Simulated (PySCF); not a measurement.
# CHBrCl (SMILES Cl[CH]Br): levels of theory compared

We compute a comparison of 6 runs (U-r2SCAN/STO-6G, UM06-2X/STO-6G, UPBE0/STO-6G, USVWN5/STO-6G, UCISD/STO-6G, UCCSD(T)/STO-6G) of CHBrCl. The job is set up through a Python script.

The results are computed with PySCF 2.14.0.

2 further runs of the same task are left out: 2 set aside as unsound or not needed.

### 1 The system as given

CHBrCl has 4 atoms, charge 0, and is taken as a doublet. As SMILES, `Cl[CH]Br`. One bond was lengthened or shortened from a relaxed shape.

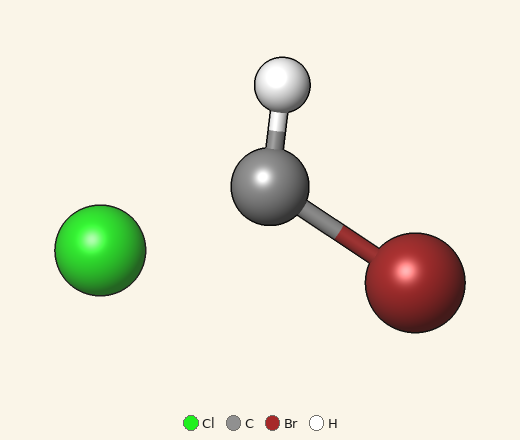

Viewed from a chosen angle; chlorine green, carbon grey, bromine red, hydrogen white.

### 2 A single-point energy at U-r2SCAN/STO-6G (run 1)

input.py reads:

```python
from pyscf import gto, dft

mol = gto.M(
    atom='''
Cl  -1.775016   0.202060  -0.803668
C    0.039000   0.183700   0.093200
Br   0.753200  -1.408900   0.710400
H    0.735900   0.965900  -0.169800
''',
    spin=1,
    max_memory=1860,
    verbose=4,
    basis='sto-6g',
)

ks = dft.UKS(mol, xc='r2scan')
ks.grids.level = 5
ks.conv_tol = 1e-10
ks.kernel()
if not ks.converged:
    ks = ks.newton().run(ks.mo_coeff, ks.mo_occ)

energy = ks.e_tot
print('E = %.10f Eh' % energy)
```

Run with:

```sh
$ OMP_NUM_THREADS=1 python input.py
```

What it wrote:

```text
PySCF version 2.14.0

[INPUT] num. atoms = 4
[INPUT] num. electrons = 59
[INPUT] charge = 0
[INPUT] spin (= nelec alpha-beta = 2S) = 1
[INPUT] symmetry False subgroup None
[INPUT] Mole.unit = angstrom
[INPUT] Symbol           X                Y                Z      unit          X                Y                Z       unit  Magmom
[INPUT]  1 Cl    -1.775016000000   0.202060000000  -0.803668000000 AA   -3.354294106721   0.381838060730  -1.518712415077 Bohr   0.0
[INPUT]  2 C      0.039000000000   0.183700000000   0.093200000000 AA    0.073699318858   0.347142689083   0.176122474809 Bohr   0.0
[INPUT]  3 Br     0.753200000000  -1.408900000000   0.710400000000 AA    1.423341717022  -2.662435136900   1.342461438891 Bohr   0.0
[INPUT]  4 H      0.735900000000   0.965900000000  -0.169800000000 AA    1.390649455067   1.825286463717  -0.320875495951 Bohr   0.0

nuclear repulsion = 194.032517711541
number of shells = 17
number of NR pGTOs = 198
number of NR cGTOs = 33
basis = sto-6g
ecp = {}

[... 37 lines left out ...]
WARN: HOMO -0.26533198582458 >= LUMO -0.26533198582457
[... 46 lines left out ...]
converged SCF energy = -3058.26681736263  <S^2> = 0.75803565  2S+1 = 2.0080196
E = -3058.2668173626 Eh
```

Run time: 14 s. Hardware: 1 thread of Arm Neoverse V2, shared host; peak memory 0.27 GiB.

### 3 A single-point energy at UM06-2X/STO-6G (run 2)

input.py reads:

```python
from pyscf import gto, dft

system = gto.M(
    atom=[
    ('Cl', (-1.775016, 0.202060, -0.803668)),
    ('C', (0.039000, 0.183700, 0.093200)),
    ('Br', (0.753200, -1.408900, 0.710400)),
    ('H', (0.735900, 0.965900, -0.169800)),
],
    verbose=3,
    basis='sto-6g',
    max_memory=1860,
    spin=1,
)

calc0 = dft.UKS(system)
calc0.xc = 'm06-2x'
calc0.conv_tol = 1e-10
calc0.grids.level = 5
calc0.kernel()
if not calc0.converged:
    calc0 = calc0.newton().run(calc0.mo_coeff, calc0.mo_occ)

e_tot = calc0.e_tot
print(f'total energy: {e_tot:.8f} hartree')
```

Run with:

```sh
$ OMP_NUM_THREADS=1 python input.py
```

What it wrote:

```text
WARN: HOMO -0.23055812448892 >= LUMO -0.230558124488922

converged SCF energy = -3058.1164754037  <S^2> = 0.76178481  2S+1 = 2.0117503
total energy: -3058.11647540 hartree
```

It took 15 s on 1 thread of Arm Neoverse V2, shared host; peak memory 0.27 GiB.

Run 3 isn't shown in full; the table further down has it.

### 4 The energy at USVWN5/STO-6G (run 4)

geometry.xyz reads:

```xyz
4
CHBrCl
Cl    -1.775016     0.202060    -0.803668
C      0.039000     0.183700     0.093200
Br     0.753200    -1.408900     0.710400
H      0.735900     0.965900    -0.169800
```

run.py reads:

```python
from pyscf import gto, dft

mol = gto.M(
    atom='geometry.xyz',
    spin=1,
    verbose=3,
    basis='sto-6g',
    charge=0,
    max_memory=1860,
)

ks = dft.UKS(mol, xc='svwn')
ks.conv_tol = 1e-10
ks.grids.level = 5
ks.kernel()
if not ks.converged:
    ks = ks.newton().run(ks.mo_coeff, ks.mo_occ)

etot = ks.e_tot
print('E = %.10f Eh' % etot)
```

Run with:

```sh
$ OMP_NUM_THREADS=1 python run.py
```

What it wrote:

```text
converged SCF energy = -3052.43729885029  <S^2> = 0.7542583  2S+1 = 2.0042538
E = -3052.4372988503 Eh
```

Wall time 4.8 s (1 thread of Arm Neoverse V2, shared host); peak memory 0.16 GiB.

Run 5 isn't shown in full; the table further down has it.

### 5 A single-point energy at UCCSD(T)/STO-6G (run 6)

input.xyz reads:

```xyz
4
CHBrCl
Cl    -1.775016     0.202060    -0.803668
C      0.039000     0.183700     0.093200
Br     0.753200    -1.408900     0.710400
H      0.735900     0.965900    -0.169800
```

run.py reads:

```python
from pyscf import gto, cc

system = gto.Mole()
system.atom = 'input.xyz'
system.verbose = 4
system.basis = 'sto-6g'
system.max_memory = 1860
system.spin = 1
system.build()

calc0 = system.UHF()
calc0.conv_tol = 1e-10
calc0.kernel()
if not calc0.converged:
    calc0 = calc0.newton().run(calc0.mo_coeff, calc0.mo_occ)

mycc = cc.CCSD(calc0, frozen=15)
mycc.kernel()
e_t = mycc.ccsd_t()
e_final = mycc.e_tot + e_t
print('E = %.10f Eh' % e_final)
```

Run with:

```sh
$ OMP_NUM_THREADS=1 python run.py
```

What it wrote:

```text
PySCF version 2.14.0

[INPUT] num. atoms = 4
[INPUT] num. electrons = 59
[INPUT] charge = 0
[INPUT] spin (= nelec alpha-beta = 2S) = 1
[INPUT] symmetry False subgroup None
[INPUT] Mole.unit = angstrom
[INPUT] Symbol           X                Y                Z      unit          X                Y                Z       unit  Magmom
[INPUT]  1 Cl    -1.775016000000   0.202060000000  -0.803668000000 AA   -3.354294106721   0.381838060730  -1.518712415077 Bohr   0.0
[INPUT]  2 C      0.039000000000   0.183700000000   0.093200000000 AA    0.073699318858   0.347142689083   0.176122474809 Bohr   0.0
[INPUT]  3 Br     0.753200000000  -1.408900000000   0.710400000000 AA    1.423341717022  -2.662435136900   1.342461438891 Bohr   0.0
[INPUT]  4 H      0.735900000000   0.965900000000  -0.169800000000 AA    1.390649455067   1.825286463717  -0.320875495951 Bohr   0.0

nuclear repulsion = 194.032517711541
number of shells = 17
number of NR pGTOs = 198
number of NR cGTOs = 33
basis = sto-6g
ecp = {}

[... 85 lines left out ...]
converged SCF energy = -3055.90422454658  <S^2> = 0.82887409  2S+1 = 2.0773773
[... 12 lines left out ...]
Init t2, MP2 energy = -0.0601867269966476
[... 18 lines left out ...]
UCCSD converged
[... 2 lines left out ...]
E = -3055.9911633111 Eh
```

Wall time 1.8 s (1 thread of Arm Neoverse V2, shared host); peak memory 0.12 GiB.

### 6 Overview of the runs

```csv
run,level,integration grid,frozen core orbitals,energy (Eh),dipole moment (D) of the reference,HOMO energy (eV),LUMO energy (eV),wall time
1,U-r2SCAN/STO-6G,5,–,-3058.266817,2.28,-3.73,-0.61,14 s
2,UM06-2X/STO-6G,5,–,-3058.116475,2.28,-6.13,1.37,15 s
3,UPBE0/STO-6G,5,–,-3057.772287,2.26,-4.89,0.42,9.9 s
4,USVWN5/STO-6G,5,–,-3052.437299,2.27,-2.91,-1.11,4.8 s
5,UCISD/STO-6G,–,15,-3055.986025,2.16,-8.73,4.60,2 s
6,UCCSD(T)/STO-6G,–,15,-3055.991163,2.16,-8.73,4.60,1.8 s
```

### 7 What came out

| quantity | value |
| --- | --- |
| run 6: total energy | -3055.99116 Eh |
| run 6: dipole moment (Hartree–Fock density) | 2.16 D |
| run 6: HOMO energy (Hartree–Fock orbitals) (highest over α and β) | -8.73 eV |
| run 6: LUMO energy (Hartree–Fock orbitals) (lowest over α and β) | 4.60 eV |
| run 6: correlation energy (15 core orbitals frozen) | -86.9 mEh |
| run 6: (T) correction | -1.55 mEh |
| run 6: ⟨S²⟩ of the reference determinant | 0.829 |
| run 6: T1 diagnostic | 0.016 |

Over runs 1, 2, 3, 4 the dipole moment (its size) runs from 2.26 D (UPBE0/STO-6G) to 2.28 D (U-r2SCAN/STO-6G). Totals of different functionals can't be ranked against each other. In runs 1, 2, 3, 4, 5, 6 the basis is minimal, so the values are rough. All runs together took 47 s, the longest 15 s.
